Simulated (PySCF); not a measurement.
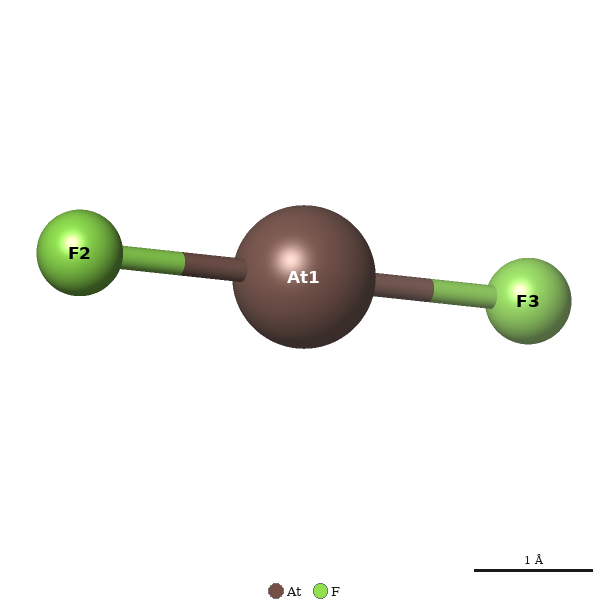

Atoms carry their numbers in the input. State: charge −1, singlet. The geometry was computed by an optimisation with PBE0/def2-TZVPD with core potentials.

Give these bond angles: F2–At1–F3.

| angle | degrees |
| --- | --- |
| F2–At1–F3 | 180.0 |

Timing: the run behind this (3 atoms in its input) took 25 s of wall time on 4 threads (processor not recorded).
